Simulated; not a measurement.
# Ir$_{3}$RuB$_{2}$: a changed input and its effect

System: Ir$_{3}$RuB$_{2}$ (P6/mmm, 6 atoms in the cell).
Method of the first run: DFT PBE, scalar-relativistic, plane waves, PAW, no spin polarisation.

The structure was made by a generator, so it may or may not be a known phase. Text and figures count atoms from 1; the logs count them from 0 in places.

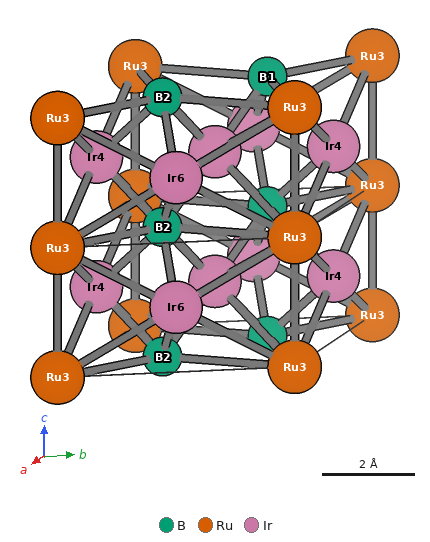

The input geometry (ball-and-stick view of the cell of the calculation, repeated 1 × 1 × 2, seen slightly off an axis; atoms are numbered from 1 in the order of the input). An atom can appear more than once, as a periodic image.

## The input, the first run
```yaml
crystal:
  lattice:
    - [5.27398298, 0.0, 0.0]
    - [-2.63699149, 4.56740324, 0.0]
    - [0.0, 0.0, 2.90388232]
  atoms:
    - { symbol: B, position: [0.33333333, 0.66666667, 0.0] }
    - { symbol: B, position: [0.66666667, 0.33333333, 0.0] }
    - { symbol: Ru, position: [0.0, 0.0, 0.0] }
    - { symbol: Ir, position: [0.5, 0.0, 0.5] }
    - { symbol: Ir, position: [0.5, 0.5, 0.5] }
    - { symbol: Ir, position: [0.0, 0.5, 0.5] }
basis:
  ecutwfc: 420
kpoints:
  mp_grid: { grid: [6, 6, 6] }
hamiltonian:
  xc: pbe
scf:
  occupations: { method: gaussian, width: 0.1 }
  lower_state_search: "off"
output:
  forces: true
  stress: true
  eigenvalues: true
```

Command:
```bash
dft run input.yaml --threads 1 --pin off --max-ram 2560MiB --backend cpu --events-out ev --progress --plain --runs-dir out
```

Hardware: 1 thread of Arm Neoverse N1, 54 GiB of memory available, shared host.

## Output, shortened to warnings, some set-up lines, iterations and results (the first run)
```
Basis set: ecut = 420 eV, 1311 PW (Γ), exchange–correlation on 72×72×40 points (8 copies of the dense FFT grid, shifted against one another)
Symmetry: 24 space group operations
k-points: 28 of 216
Initial density: superposition of atomic densities (neutral atoms: chi_scale 0, normalization atom), corrected by the library's trained network
[...]
SCF iter   1: F=—  HF=-41994.264643 eV  |F-HF|=—  |Δ(HF+E_count)|=         —  Δρ=1.08e-2  dr2=5.59e-2  ethr=1.77e-3  ⟨swp⟩=5.8  Hψ=4513  notcnv=0
SCF iter   2: F=—  HF=-41994.257076 eV  |F-HF|=—  |Δ(HF+E_count)|=   7.57e-3  Δρ=4.04e-3  dr2=1.13e-2  ethr=7.65e-5  ⟨swp⟩=1.0  Hψ=1456  notcnv=0
SCF iter   3: F=—  HF=-41994.255932 eV  |F-HF|=—  |Δ(HF+E_count)|=   1.14e-3  Δρ=1.20e-3  dr2=8.51e-4  ethr=1.54e-5  ⟨swp⟩=1.6  Hψ=1410  notcnv=0
SCF iter   4: F=—  HF=-41994.255871 eV  |F-HF|=—  |Δ(HF+E_count)|=   6.14e-5  Δρ=1.71e-4  dr2=2.94e-5  ethr=1.17e-6  ⟨swp⟩=2.2  Hψ=1795  notcnv=0
SCF iter   5: F=—  HF=-41994.255852 eV  |F-HF|=—  |Δ(HF+E_count)|=   1.88e-5  Δρ=4.94e-5  dr2=9.66e-7  ethr=4.03e-8  ⟨swp⟩=2.0  Hψ=1867  notcnv=0
SCF iter   6: F=-41994.255852 eV  HF=-41994.255852 eV  |F-HF|=4.67e-8  |Δ(HF+E_count)|=   7.35e-8  Δρ=8.97e-6  dr2=7.20e-8  ethr=1.37e-10  ⟨swp⟩=8.4  Hψ=5171  notcnv=0
SCF 1 converged in 6 iterations: F = -41994.255852 eV  dr2 = 7.20e-8
SCF converged after 6 iterations
Free energy (F): -41994.255852 eV
Harris-Foulkes:  -41994.255852 eV  (|F-HF|=4.67e-8)
Internal energy: -41994.222100 eV  (E = F + TS)
E sigma→0 (E₀):  -41994.238976 eV
Entropy (-TS):   -0.033752 eV (-5.625 meV/atom)
Fermi energy:    22.485282 eV
--- Per-component energies (eV) ---
  E_band       = -409.323936
  E_kinetic    = 2497.269415
  E_local      = -5219.642099  (includes V_loc(G=0)·N_el)
  E_nonlocal   = 589.862143
  E_hartree    = 1935.698834
  E_xc         = -1062.746762
  E_vxc        = -1221.108071  (∫ρ·V_xc dr)
  E_paw        = -31291.656037  (= ΣΔE_a)
  E_vpaw       = -927.104320  (= ΣTr[D̂ρ^β])
  E_aug_tail   = 0.000022  (compensation charges beyond the density's cutoff)
  E_ewald      = -9443.007616
  E_smearing   = -0.033752  (= −TS)
  E_closure    = -0.000000  (closes the sum)
  Σ components = -41994.255852   (vs F -41994.255852, Δ=0.00e0)
--- Forces (eV/Å), atoms counted from 1 ---
  atom   1  B      0.00000000     0.00000000     0.00000000
  atom   2  B      0.00000000    -0.00000000     0.00000000
  atom   3  Ru    -0.00000000     0.00000000     0.00000000
  atom   4  Ir     0.00000000    -0.00000000     0.00000000
  atom   5  Ir     0.00000000    -0.00000000     0.00000000
  atom   6  Ir     0.00000000    -0.00000000     0.00000000
  max |Σ_I F_I| component: 1.85e-17 eV/Å
--- Stress (GPa, compression-positive) ---
       29.796823      -0.000000       0.000000
        0.000000      29.796823       0.000000
        0.000000       0.000000      21.994566
  P = ⅓ Tr σ = 27.1961 GPa (271.961 kbar)
```

The input of the second run differs as follows (lines with − go, lines with + come):
```diff
-    - [5.27398298, 0.0, 0.0]
-    - [-2.63699149, 4.56740324, 0.0]
-    - [0.0, 0.0, 2.90388232]
+    - [5.5856443208, 0.0, 0.0]
+    - [-2.7928221604, 4.8373098783, 0.0]
+    - [0.0, 0.0, 2.8205743586]
-    - { symbol: B, position: [0.33333333, 0.66666667, 0.0] }
-    - { symbol: B, position: [0.66666667, 0.33333333, 0.0] }
-    - { symbol: Ru, position: [0.0, 0.0, 0.0] }
-    - { symbol: Ir, position: [0.5, 0.0, 0.5] }
-    - { symbol: Ir, position: [0.5, 0.5, 0.5] }
-    - { symbol: Ir, position: [0.0, 0.5, 0.5] }
+    - { symbol: B, position: [0.3333333333, 0.6666666667, 0.0] }
+    - { symbol: B, position: [0.6666666667, 0.3333333333, 0.0] }
+    - { symbol: Ru, position: [0.0, 0.0, 0.0], spin: 1.0 }
+    - { symbol: Ir, position: [0.5, 0.0, 0.5], spin: 1.0 }
+    - { symbol: Ir, position: [0.5, 0.5, 0.5], spin: 1.0 }
+    - { symbol: Ir, position: [0.0, 0.5, 0.5], spin: 1.0 }
+  populations: true
+magnetization:
+  spin_polarized: true
```

Predict how the results change.

With the same functional and potentials, the second run lies 147.5 meV per atom lower. The pressure goes from 27.20 to 4.20 GPa. The volume per atom goes from 11.66 to 12.70 Å³. With spin allowed, the absolute moment of the cell comes to 3.55 μB. The SCF takes 23 iterations against 6. The plane waves at Γ go from 1311 to 1485. On the same kind of shared host the second run took about 6.8 times as long. The two runs start from different initial densities, which also moves the count.

## Output, shortened to warnings, some set-up lines, iterations and results (the second run)
```
Basis set: ecut = 420 eV, 1485 PW (Γ), exchange–correlation on 80×80×40 points (8 copies of the dense FFT grid, shifted against one another)
Symmetry: 24 space group operations
k-points: 28 of 216
Initial density: superposition of atomic densities (chi_scale 0.1, normalization cell)
[...]
SCF iter   1: F=—  HF=-41998.538231 eV  |F-HF|=—  |Δ(HF+E_count)|=         —  Δρ=8.80e-2 (↑8.80e-2 ↓8.28e-2)  dr2=5.16e1  dr2_m=7.91e-1  M=1.990 μB ∫|m|=1.997 μB  β_m=0.30  …
SCF iter   2: F=—  HF=-41995.451102 eV  |F-HF|=—  |Δ(HF+E_count)|=    3.09e0  Δρ=5.39e-2 (↑5.39e-2 ↓2.59e-2)  dr2=3.63e0  dr2_m=5.13e-1  M=2.047 μB ∫|m|=2.075 μB  β_m=0.30  …
SCF iter   3: F=—  HF=-41995.079914 eV  |F-HF|=—  |Δ(HF+E_count)|=   3.71e-1  Δρ=3.26e-2 (↑3.26e-2 ↓2.36e-2)  dr2=9.70e-1  dr2_m=3.51e-1  M=1.938 μB ∫|m|=1.979 μB  β_m=0.30  …
SCF iter   4: F=—  HF=-41994.946969 eV  |F-HF|=—  |Δ(HF+E_count)|=   1.33e-1  Δρ=2.04e-2 (↑1.48e-2 ↓2.04e-2)  dr2=1.28e-1  dr2_m=1.98e-1  M=1.889 μB ∫|m|=1.967 μB  β_m=0.30  …
SCF iter   5: F=—  HF=-41994.973170 eV  |F-HF|=—  |Δ(HF+E_count)|=   2.62e-2  Δρ=1.41e-2 (↑1.41e-2 ↓1.29e-2)  dr2=2.41e-2  dr2_m=1.18e-1  M=1.934 μB ∫|m|=2.000 μB  β_m=0.30  …
[... 14 lines ...]
SCF iter  20: F=—  HF=-41995.141124 eV  |F-HF|=—  |Δ(HF+E_count)|=   1.55e-5  Δρ=7.49e-5 (↑7.49e-5 ↓4.22e-5)  dr2=1.16e-5  dr2_m=1.59e-6  M=3.485 μB ∫|m|=3.547 μB  β_m=0.91  …
SCF iter  21: F=—  HF=-41995.141124 eV  |F-HF|=—  |Δ(HF+E_count)|=   4.34e-8  Δρ=2.13e-5 (↑2.13e-5 ↓1.99e-5)  dr2=3.66e-7  dr2_m=2.00e-7  M=3.484 μB ∫|m|=3.546 μB  β_m=0.86  …
SCF iter  22: F=-41995.141124 eV  HF=-41995.141124 eV  |F-HF|=4.58e-9  |Δ(HF+E_count)|=   1.09e-7  Δρ=6.77e-6 (↑4.60e-6 ↓6.77e-6)  dr2=2.24e-8  dr2_m=1.52e-8  M=3.484 μB …
SCF iter  23: F=-41995.141124 eV  HF=-41995.141124 eV  |F-HF|=3.90e-9  |Δ(HF+E_count)|=   1.52e-8  Δρ=2.82e-6 (↑2.82e-6 ↓1.05e-6)  dr2=5.51e-9  dr2_m=2.04e-9  M=3.483 μB …
SCF 1 converged in 23 iterations: F = -41995.141124 eV  dr2 = 5.51e-9
SCF converged after 23 iterations
Magnetization: 3.4834 μB (38.2417 up, 34.7583 down)
Absolute magnetization: 3.5453 μB (∫|ρ↑−ρ↓|, with the PAW one-centre terms)
Spin contamination: 0.0760 ħ² per cell (⟨S²⟩ above its minimum at these occupations)
Per-site moments (μB) at R_I (Å): [(0.026492198020286864, 0.8836421876963279), (0.026492198020286656, 0.8836421876963276), (2.546230802812637, 1.1634869229225), (0.20405775770239054, 0.8836421876963279), (0.20405775770239068, 0.883642187696328), (0.2040577577023908, 0.8836421876963276)]
Free energy (F): -41995.141124 eV
Harris-Foulkes:  -41995.141124 eV  (|F-HF|=3.90e-9)
Internal energy: -41995.123217 eV  (E = F + TS)
E sigma→0 (E₀):  -41995.132170 eV
Entropy (-TS):   -0.017907 eV (-2.984 meV/atom)
Fermi energy:    20.109099 eV
--- Per-component energies (eV) ---
  E_band       = -552.956573
  E_kinetic    = 2481.597377
  E_local      = -5594.667626  (includes V_loc(G=0)·N_el)
  E_nonlocal   = 590.069316
  E_hartree    = 2055.424787
  E_xc         = -1057.515559
  E_vxc        = -1213.994820  (∫ρ·V_xc dr)
  E_paw        = -31291.274716  (= ΣΔE_a)
  E_vpaw       = -926.809725  (= ΣTr[D̂ρ^β])
  E_aug_tail   = -0.000023  (compensation charges beyond the density's cutoff)
  E_ewald      = -9178.756773
  E_smearing   = -0.017907  (= −TS)
  E_closure    = 0.000000  (closes the sum)
  Σ components = -41995.141124   (vs F -41995.141124, Δ=0.00e0)
--- Forces (eV/Å), atoms counted from 1 ---
  atom   1  B      0.00000000    -0.00000000     0.00000000
  atom   2  B      0.00000000     0.00000000     0.00000000
  atom   3  Ru     0.00000000     0.00000000     0.00000000
  atom   4  Ir     0.00000000     0.00000000     0.00000000
  atom   5  Ir     0.00000000     0.00000000     0.00000000
  atom   6  Ir     0.00000000     0.00000000     0.00000000
  max |Σ_I F_I| component: 1.85e-17 eV/Å
--- Stress (GPa, compression-positive) ---
        3.453402       0.000000       0.000000
        0.000000       3.453402       0.000000
        0.000000       0.000000       5.702568
  P = ⅓ Tr σ = 4.2031 GPa (42.031 kbar)
--- Löwdin populations: 6 sites ---
  site symbol       q [e]    m [muB]
     0      B      3.8459     0.0378
     1      B      3.8459     0.0378
     2     Ru     15.6555     2.6729
     3     Ir     16.4064     0.2539
     4     Ir     16.4064     0.2539
     5     Ir     16.4064     0.2539
  spilling = 0.005938 (of n_electrons = 73.000000)
```

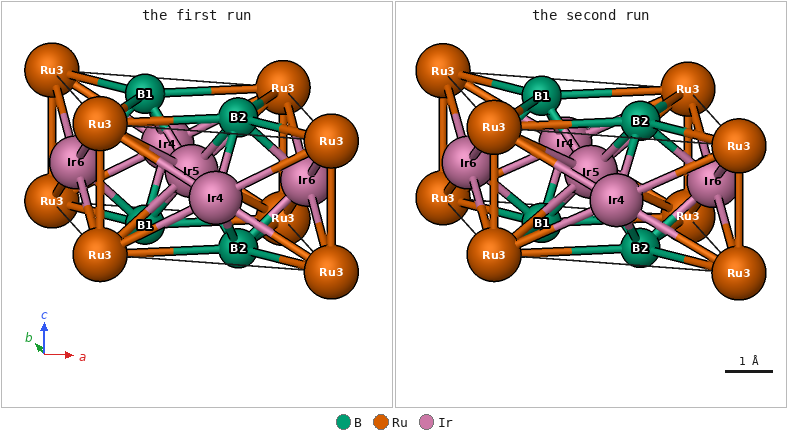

The two input geometries at one scale (ball-and-stick view of the cell of the calculation, seen slightly off an axis). No atom moves by more than 0.005 Å relative to the cell. The drawn cell changes as follows: a = b 5.274 → 5.586 Å (+5.9 %), c 2.904 → 2.821 Å (−2.9 %); the volume changes by +9.0 %. Among the contacts that change: B1–Ru3 3.045 → 3.225 Å, Ru3–Ir4 3.010 → 3.129 Å, Ru3–Ru3 2.904 → 2.821 Å, B1–Ir4 2.104 → 2.142 Å.

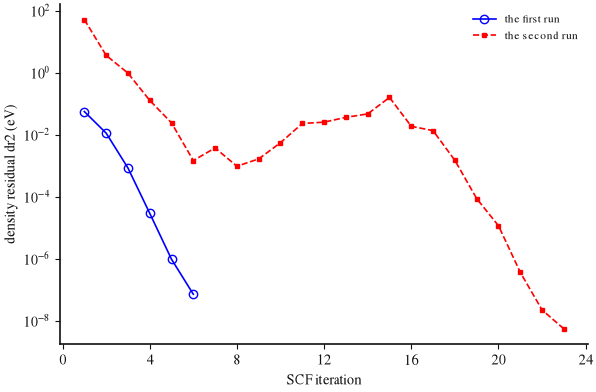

Convergence of the two runs: density residual dr2 against the SCF iteration. The first run takes 6 iterations in all, and the second run takes 23.

## The two runs side by side

```tsv
quantity	the first run	the second run
outcome	converged	converged
free energy per atom (eV)	−6999.0426	−6999.1902
energy per atom, smearing taken to zero (eV)	−6999.0398	−6999.1887
gap on the mesh (eV)	0.00	0.00
pressure (GPa)	27.20	4.20
volume per atom (Å³)	11.66	12.70
largest force (eV/Å)	0.000	0.000
SCF iterations	6	23
irreducible k-points	28	28
plane waves at Γ	1311	1485
net moment of the cell (μB)	–	3.48
absolute moment of the cell (μB)	–	3.55
wall time (shared host)	7.5 s	51 s
```

For both runs: Spin–orbit coupling is left out, which matters for Ir. For the first run: The cell is under a pressure of 27 GPa at this level, so it is not at its equilibrium volume.
